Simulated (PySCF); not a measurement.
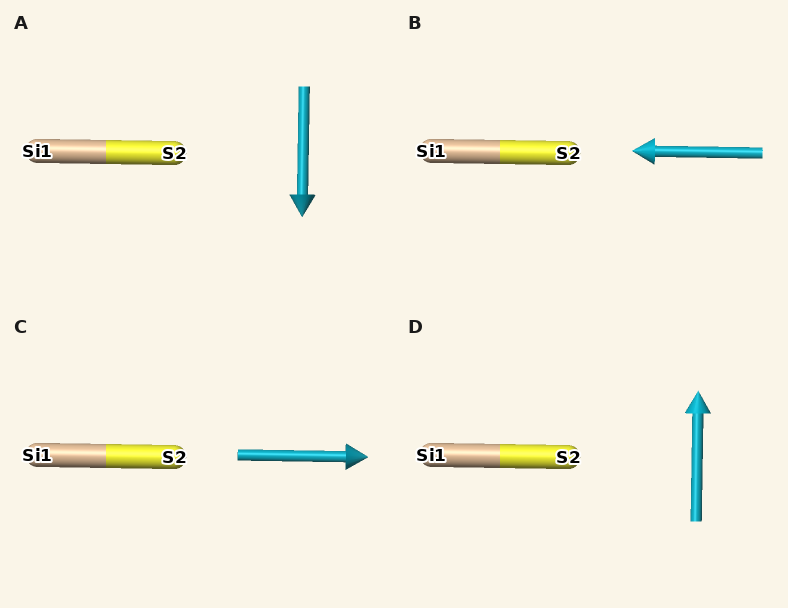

The same molecule four times, each with an arrow. The geometry was computed by an optimisation with PBE0-D3(BJ)/def2-SVP. No frequency run is at hand to confirm it as a minimum. Level of theory: PBE0/def2-SVP, gas phase (PySCF 2.14.0).

### Which arrow points along the dipole moment, from the negative to the positive end?

B. The dipole moment is 1.56 D; it points from the side of S2 to the side of Si1 (the outermost atoms at the two ends).

The TDDFT PBE0/def2-SVP run behind this (2 atoms in its input) needed 0.78 s of wall time on one thread of Intel Xeon Platinum 8259CL, with a peak memory of 0.26 GiB. The host was shared, so the time is rough.
